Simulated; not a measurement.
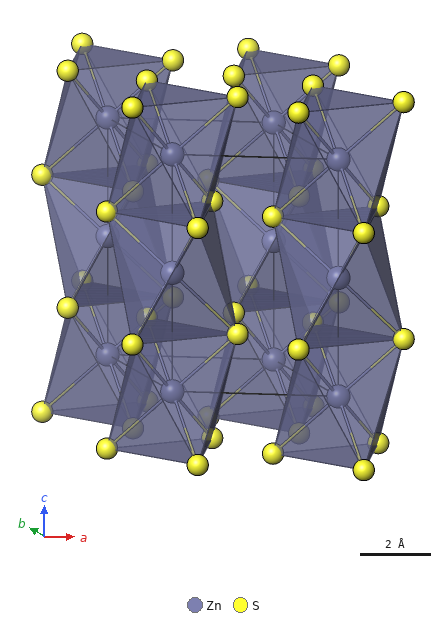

Fig. 1: The structure as given in the input (polyhedral view of the cell of the calculation, seen slightly off an axis; polyhedra are completed across the faces of the cell).

# Single-point calculation, with input and output: ZnS3

ZnS3 (P6₃/mcm, 8 atoms in the cell), computed with DFT, PBE, plane waves, PAW, spin-polarised.

The structure was made by a generator, so it may or may not be a known phase.

**Input**
```yaml
crystal:
  lattice:
    - [4.7906786581, 0.0, 0.0]
    - [-2.395339329, 4.1488494193, 0.0]
    - [0.0, 0.0, 6.9827247845]
  atoms:
    - { symbol: Zn, position: [0.0, 0.0, 0.0], spin: 0.2 }
    - { symbol: Zn, position: [0.0, 0.0, 0.5], spin: 0.2 }
    - { symbol: S, position: [0.3931521163, 0.0, 0.25], spin: 0.2 }
    - { symbol: S, position: [0.3931521163, 0.3931521163, 0.75], spin: 0.2 }
    - { symbol: S, position: [0.0, 0.3931521163, 0.25], spin: 0.2 }
    - { symbol: S, position: [0.6068478837, 0.0, 0.75], spin: 0.2 }
    - { symbol: S, position: [0.6068478837, 0.6068478837, 0.25], spin: 0.2 }
    - { symbol: S, position: [0.0, 0.6068478837, 0.75], spin: 0.2 }
basis:
  ecutwfc: 420
  ecutrho_ratio: 8
kpoints:
  mp_grid: { grid: [12, 12, 6] }
hamiltonian:
  xc: pbe
scf:
  occupations: { method: gaussian, width: 0.1 }
  convergence: { dr2_threshold: 1.0e-11 }
output:
  forces: true
  eigenvalues: true
  stress: true
magnetization:
  spin_polarized: true
```

Run as:
```bash
dft run input.yaml --threads 1 --pin off --max-ram 2560MiB --backend cpu --events-out ev --progress --plain --runs-dir out
```

**Log**
```
Engine: dft, x86_64-unknown-linux-gnu
Pseudopotentials: kind: paw
Pseudopotential: Zn, paw, valence charge 12, recommended cutoff 420 eV (normal), Zn.paw
Pseudopotential: S, paw, valence charge 6, recommended cutoff 420 eV (normal), S.paw
Functional definition: PBE
  parameter kappa = 0.804
  parameter beta = 0.06672455060314922
  exchange = pbe_x(kappa = kappa, mu = beta*pi^2/3)
  correlation = pbe_c(beta = beta)
Crystal: 8 atoms, lattice volume = 138.787 Å³
Basis set: ecut = 420 eV, 2663 PW (Γ), exchange–correlation on 96×96×144 points (8 copies of the dense FFT grid, shifted against one another)
Bands: 39, of which v1, the nominal top of the filled ones, is band 30 counted from 1 (29 counted from 0)
Symmetry: 24 space group operations
Space group: P63/mcm (ITA 193), of the structure as read, at distance tolerance 5.2e-5 Å
Magnetic group: BNS 193.253 (UNI 1483), of the structure as read, at distance tolerance 5.2e-5 Å
k-points: 76 of 864
Non-local potential: Zn, projectors of the file, l = 0: 2, l = 1: 2, l = 2: 3, l = 3: 1
Non-local potential: S, projectors of the file, l = 0: 2, l = 1: 2, l = 2: 2
PAW form: soft (Blöchl's): semilocal exchange-correlation on the pseudo side does not see the compensation charge
PAW one-centre angular grid: Zn, 590 points (default); XC on 64 Gauss nodes
PAW one-centre angular grid: S, 110 points (default); XC on 64 Gauss nodes
Initial density: superposition of atomic densities (chi_scale 0.1, normalization cell, long waves kept (reshape's long-wave potential 0.01 eV rms))
Starting moments: Σ|m| = 1.6 μB on 8 of 8 sites
Initial wavefunctions: pseudopotential atomic-orbital guess
Functional: x = pbe(κ = 0.804, μ = 0.2195149727645171), c = pbe(β = 0.06672455060314922)
iter 1 solved again at ethr=1.76e-3 eV; its pass at ethr=3.10e-3 eV (dr2=1.06e0 eV) is discarded
SCF iter   1: F=—  HF=-12049.204868 eV  |F-HF|=—  |Δ(HF+E_count)|=         —  Δρ=2.47e-2 (↑1.81e-2 ↓2.47e-2)  dr2=1.06e0  dr2_m=1.86e-1  M=0.260 μB ∫|m|=0.277 μB  β_m=0.30  ethr=1.76e-3  ⟨swp⟩=1.0  Hψ=34971  notcnv=0
preconditioner: auto → Kerker (q_TF=auto, 2.372 Å⁻¹)  [metal: Δε(μ)=0.002 eV  Ē_g=9.824 eV  σ=0.100 eV  W_gap=0.01  n_scr=34 (ndim 8)  ℏωp=24.4 eV  f_vac=0.000  D(μ)=2.71/eV (n_scr^D=22)]
spin=Collinear: Kerker preconditioning applied to the charge; magnetization (m = ρ↑ − ρ↓) channel mixes plain (no charge-response kernel on spin).
SCF iter   2: F=—  HF=-12049.113719 eV  |F-HF|=—  |Δ(HF+E_count)|=   9.11e-2  Δρ=1.72e-2 (↑1.37e-2 ↓1.72e-2)  dr2=5.72e-1  dr2_m=9.54e-2  M=0.208 μB ∫|m|=0.223 μB  β_m=0.30  ethr=1.76e-3  ⟨swp⟩=1.0  Hψ=5928  notcnv=0
SCF iter   3: F=—  HF=-12048.995768 eV  |F-HF|=—  |Δ(HF+E_count)|=   1.18e-1  Δρ=7.05e-3 (↑7.05e-3 ↓5.84e-3)  dr2=1.36e-2  dr2_m=4.90e-2  M=0.165 μB ∫|m|=0.179 μB  β_m=0.30  ethr=9.54e-4  ⟨swp⟩=3.0  Hψ=12284  notcnv=0  defer=285
SCF iter   4: F=—  HF=-12049.003846 eV  |F-HF|=—  |Δ(HF+E_count)|=   8.08e-3  Δρ=4.69e-3 (↑4.69e-3 ↓4.52e-3)  dr2=3.12e-3  dr2_m=2.56e-2  M=0.131 μB ∫|m|=0.144 μB  β_m=0.30  ethr=2.27e-5  ⟨swp⟩=2.9  Hψ=11922  notcnv=0  defer=285
SCF iter   5: F=—  HF=-12049.009862 eV  |F-HF|=—  |Δ(HF+E_count)|=   6.02e-3  Δρ=3.36e-3 (↑3.36e-3 ↓3.26e-3)  dr2=1.05e-3  dr2_m=1.35e-2  M=0.105 μB ∫|m|=0.115 μB  β_m=0.30  ethr=5.19e-6  ⟨swp⟩=1.0  Hψ=5465  notcnv=0  defer=285
SCF iter   6: F=—  HF=-12049.013052 eV  |F-HF|=—  |Δ(HF+E_count)|=   3.19e-3  Δρ=2.37e-3 (↑2.37e-3 ↓2.37e-3)  dr2=8.35e-5  dr2_m=7.15e-3  M=0.084 μB ∫|m|=0.093 μB  β_m=0.30  ethr=1.75e-6  ⟨swp⟩=2.6  Hψ=9872  notcnv=0  defer=285
SCF iter   7: F=—  HF=-12049.014556 eV  |F-HF|=—  |Δ(HF+E_count)|=   1.50e-3  Δρ=1.76e-3 (↑1.72e-3 ↓1.76e-3)  dr2=2.36e-5  dr2_m=3.85e-3  M=0.067 μB ∫|m|=0.075 μB  β_m=0.30  ethr=1.39e-7  ⟨swp⟩=2.0  Hψ=9654  notcnv=0  defer=285
Mixer restart at iter 7: flushing history
spin-set hold released at iteration 7 (site moments contracting): the magnetisation degrees of freedom join the quasi-Newton model from the next iteration; the mixer history was flushed
SCF iter   8: F=—  HF=-12049.015406 eV  |F-HF|=—  |Δ(HF+E_count)|=   8.49e-4  Δρ=1.30e-3 (↑1.26e-3 ↓1.30e-3)  dr2=1.74e-5  dr2_m=2.10e-3  M=0.054 μB ∫|m|=0.060 μB  β_m=0.65  ethr=3.94e-8  ⟨swp⟩=2.0  Hψ=10008  notcnv=0  defer=285
SCF iter   9: F=—  HF=-12049.016705 eV  |F-HF|=—  |Δ(HF+E_count)|=   1.30e-3  Δρ=1.62e-4 (↑1.54e-4 ↓1.62e-4)  dr2=2.16e-6  dr2_m=3.15e-5  M=0.011 μB ∫|m|=0.013 μB  β_m=0.82  ethr=2.90e-8  ⟨swp⟩=3.7  Hψ=14164  notcnv=0  defer=285
SCF iter  10: F=—  HF=-12049.016756 eV  |F-HF|=—  |Δ(HF+E_count)|=   5.05e-5  Δρ=5.76e-5 (↑5.76e-5 ↓5.20e-5)  dr2=3.15e-6  dr2_m=2.80e-6  M=0.003 μB ∫|m|=0.004 μB  β_m=0.87  ethr=3.60e-9  ⟨swp⟩=3.7  Hψ=14217  notcnv=0  defer=285
SCF iter  11: F=—  HF=-12049.016762 eV  |F-HF|=—  |Δ(HF+E_count)|=   6.40e-6  Δρ=4.44e-5 (↑4.05e-5 ↓4.44e-5)  dr2=4.66e-6  dr2_m=2.39e-7  M=0.001 μB ∫|m|=0.001 μB  β_m=0.65  ethr=3.60e-9  ⟨swp⟩=2.0  Hψ=10051  notcnv=0  defer=285
SCF iter  12: F=—  HF=-12049.016759 eV  |F-HF|=—  |Δ(HF+E_count)|=   2.70e-6  Δρ=1.62e-5 (↑1.43e-5 ↓1.62e-5)  dr2=5.98e-7  dr2_m=4.35e-8  M=0.000 μB ∫|m|=0.001 μB  β_m=0.83  ethr=3.60e-9  ⟨swp⟩=2.0  Hψ=8992  notcnv=0  defer=285
SCF iter  13: F=—  HF=-12049.016759 eV  |F-HF|=—  |Δ(HF+E_count)|=   2.70e-7  Δρ=2.68e-6 (↑2.22e-6 ↓2.68e-6)  dr2=2.00e-8  dr2_m=1.19e-9  M=0.000 μB ∫|m|=0.000 μB  β_m=0.91  ethr=9.97e-10  ⟨swp⟩=2.2  Hψ=9494  notcnv=0  defer=285
SCF iter  14: F=—  HF=-12049.016759 eV  |F-HF|=—  |Δ(HF+E_count)|=   2.32e-9  Δρ=2.81e-7 (↑2.77e-7 ↓2.81e-7)  dr2=7.01e-10  dr2_m=1.56e-12  M=0.000 μB ∫|m|=0.000 μB  β_m=0.96  ethr=3.33e-11  ⟨swp⟩=2.0  Hψ=10026  notcnv=0  defer=285
SCF iter  15: F=—  HF=-12049.016759 eV  |F-HF|=—  |Δ(HF+E_count)|=  3.58e-10  Δρ=1.39e-7 (↑1.39e-7 ↓1.12e-7)  dr2=4.60e-11  dr2_m=8.82e-12  M=-0.000 μB ∫|m|=0.000 μB  β_m=0.98  ethr=1.17e-12  ⟨swp⟩=2.0  Hψ=10026  notcnv=0  defer=285
SCF iter  16: F=-12049.016759 eV  HF=-12049.016759 eV  |F-HF|=5.46e-12  |Δ(HF+E_count)|=  2.73e-11  Δρ=2.05e-8 (↑1.86e-8 ↓2.05e-8)  dr2=9.38e-13  dr2_m=2.06e-13  M=-0.000 μB ∫|m|=0.000 μB  ethr=1.00e-12  ⟨swp⟩=10.3  Hψ=30172  notcnv=0
SCF 1 converged in 16 iterations: F = -12049.016759 eV  dr2 = 9.38e-13
  greatest PAW one-centre occupation: 0.986 electrons in one spin orbital (limit 2), on the Zn atom at site 0 (counted from 0), in its partial waves of l = 2
```

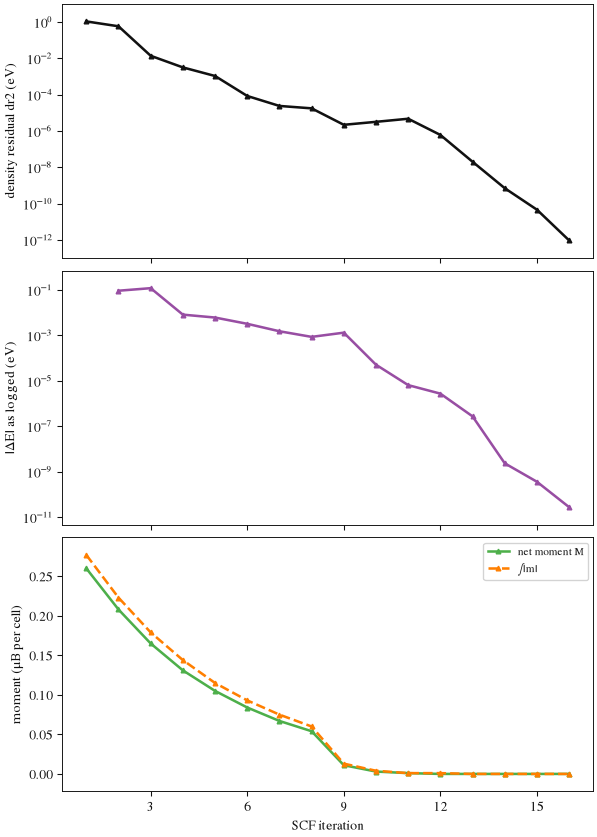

Fig. 2: Convergence of the self-consistent field: density residual dr2, size of the energy change and magnetic moment against the SCF iteration. The residual falls almost steadily, with no more than small rises. The net moment goes from 0.3 to 0.0 μB per cell, and ∫|m| falls to zero.

```
WARN: the starting moments were not kept: the SCF closed with an absolute magnetisation of 1.1e-6 μB, where they sum to 1.6 μB in size (8 sites). That is at most 0.1 of that sum. Measured as dr2_m measures the in/out step, that magnetisation stands 6.6e-14 eV from none, at or under the dr2_threshold of 1.0e-11 eV: it is no larger than a step whose dr2_m would equal this threshold. The system may hold no moment; this SCF shows only that its start led to no more than that. To try another start: raise the starting moments (crystal.atoms[].spin, magnetization.per_species, magnetization.initial_magnetization, or on a non-collinear deck that types none of these the spinor_matrix: blocks that start its atoms; where the total moment is fixed, keep their sum and leave initial_magnetization as it is; typed ones take the place of any that the run laid by itself, positive ones on a crystal's lanthanoids without a Hubbard term where scf.initial_density.shell_occupations: [] is typed) or, if the notice of its spin-set hold's release reads "site moments contracting" or "site moments show no strong build", lengthen the hold (scf.mixing.spin_hold: { on: { confirm: 4 } }). Each may lead to a state that holds a moment. A second SCF, from the converged charge density, with the starting moments and any scf.initial_density.shell_occupations laid on it anew, would have followed, and was not run: the deck does not ask for one (magnetization.retry_lost_moments is false, the default). To let it run, set magnetization.retry_lost_moments: true and run the deck again, where that key's refused combinations let it; where memory then withholds it, that run's warning says so.
SCF converged after 16 iterations
Magnetization: -0.0000 μB (30.0000 up, 30.0000 down)
Absolute magnetization: 0.0000 μB (∫|ρ↑−ρ↓|, with the PAW one-centre terms)
Spin contamination: 0.0000 ħ² per cell (⟨S²⟩ above its minimum at these occupations)
Per-site moments (μB) at R_I (Å): [(-2.506062236826665e-8, 1.059317745620446), (-2.5060622388892418e-8, 1.059317745620446), (-8.540352883009574e-9, 1.0535879145819036), (-8.540353045415548e-9, 1.0535879145819036), (-8.540353076584278e-9, 1.0535879145819036), (-8.540352882588702e-9, 1.0535879145819036), (-8.540353053741619e-9, 1.0535879145819036), (-8.54035310180785e-9, 1.0535879145819036)]
Free energy (F): -12049.016759 eV
Harris-Foulkes:  -12049.016759 eV  (|F-HF|=5.46e-12)
Internal energy: -12049.001970 eV  (E = F + TS)
E sigma→0 (E₀):  -12049.009364 eV
Entropy (-TS):   -0.014789 eV (-1.849 meV/atom)
Fermi energy:    8.091710 eV
--- Per-component energies (eV) ---
  E_band       = 94.541293
  E_kinetic    = 893.168250
  E_local      = -4320.706397  (includes V_loc(G=0)·N_el)
  E_nonlocal   = 1406.858118
  E_hartree    = 1784.362731
  E_xc         = -852.099253
  E_vxc        = -622.483350  (∫ρ·V_xc dr)
  E_paw        = -7261.252398  (= ΣΔE_a)
  E_vpaw       = -831.020788  (= ΣTr[D̂ρ^β])
  E_aug_tail   = 0.000036  (compensation charges beyond the density's cutoff)
  E_ewald      = -3699.333057
  E_smearing   = -0.014789  (= −TS)
  E_closure    = -0.000000  (closes the sum)
  Σ components = -12049.016759   (vs F -12049.016759, Δ=0.00e0)
--- Forces (eV/Å), atoms counted from 1 ---
  atom   1  Zn     0.00000000    -0.00000000     0.00000000
  atom   2  Zn    -0.00000000     0.00000000     0.00000000
  atom   3  S      0.00162942    -0.00000000     0.00000000
  atom   4  S      0.00081471     0.00141112     0.00000000
  atom   5  S     -0.00081471     0.00141112     0.00000000
  atom   6  S     -0.00162942     0.00000000     0.00000000
  atom   7  S     -0.00081471    -0.00141112    -0.00000000
  atom   8  S      0.00081471    -0.00141112     0.00000000
  max |Σ_I F_I| component: 2.56e-17 eV/Å
--- Stress (GPa, compression-positive) ---
        0.023384      -0.000000      -0.000000
       -0.000000       0.023384      -0.000000
       -0.000000      -0.000000      -0.020867
  P = ⅓ Tr σ = 0.0086 GPa (0.086 kbar)
--- Band table (eV; the first three rows and the last of 152) ---
  k-point 0 ↑: bands = ["-8.0151", "-7.4674", "-3.1827", "-3.1827", "-2.8970", "-2.8970", "0.8447", "0.8865", "0.8865", "0.9908", "1.1498", "1.1498", "1.2478", "1.3702", "1.3702", "1.5279", "1.5279", "1.5823", "1.5900", "2.6756", "2.6756", "3.7223", "3.7891", "3.7891", "4.6517", "4.7206", "6.7972", "6.7972", "6.9025", "6.9025", "10.5519", "10.5691", "11.6100", "11.6100", "11.6424", "11.6424", "13.0710", "13.0710", "13.0987"]
  k-point 1 ↑: bands = ["-7.9826", "-7.5091", "-3.1650", "-3.1650", "-2.9178", "-2.9178", "0.9098", "0.9098", "0.9721", "1.0191", "1.1686", "1.1686", "1.2692", "1.3402", "1.3402", "1.5108", "1.5108", "1.5653", "1.5784", "2.7332", "2.7332", "3.5339", "3.6799", "3.6799", "4.5591", "4.6858", "6.8872", "6.8872", "6.9521", "6.9521", "10.7442", "10.9112", "11.6119", "11.6119", "11.6411", "11.6411", "12.9931", "12.9931", "13.2613"]
  k-point 2 ↑: bands = ["-7.8911", "-7.6188", "-3.1157", "-3.1157", "-2.9732", "-2.9732", "0.9761", "0.9761", "1.0952", "1.1650", "1.1650", "1.1965", "1.3194", "1.3194", "1.3286", "1.4607", "1.4607", "1.4994", "1.7091", "2.8944", "2.8944", "2.9669", "3.4230", "3.4230", "4.4871", "4.6035", "7.0532", "7.0532", "7.0609", "7.0609", "11.2013", "11.5931", "11.6177", "11.6177", "11.6361", "11.6361", "12.9392", "12.9392", "13.7366"]
  k-point 75 ↓: bands = ["-5.8471", "-5.8471", "-5.8471", "-5.8471", "-4.4091", "-4.4091", "1.0758", "1.0758", "1.0758", "1.0758", "1.2701", "1.2701", "1.3764", "1.3764", "1.3764", "1.3764", "3.2652", "3.2652", "3.6976", "3.6976", "3.6976", "3.6976", "4.9802", "4.9802", "4.9802", "4.9802", "5.1256", "5.1256", "9.0952", "9.0952", "9.0952", "9.0952", "9.0969", "9.0969", "11.3456", "11.3456", "14.3377", "14.3377", "14.3377"]
```

**Summary**

- outcome: converged
- space group (tolerance 0.01 Å): P6₃/mcm (193)
- electrons treated: 60
- free energy: −12049.0168 eV
- Fermi energy: 8.092 eV
- gap on the k-point mesh: none (metallic)
- net moment of the cell: 0.00 μB
- integrated absolute moment: 0.00 μB
- pressure: 0.01 GPa
- largest force (length of the vector): 0.002 eV/Å
- hardware: 1 thread of Intel Xeon @ 2.70GHz, 189 GiB of memory available, shared host
- wall time: 93 s
- peak memory: 0.95 GiB

Settings chosen away from the usual ones: scf.convergence.dr2_threshold set to 1e-11; basis.ecutrho_ratio set to 8; magnetization set to {"spin_polarized": true}. The program warns: some starting moments were not kept.
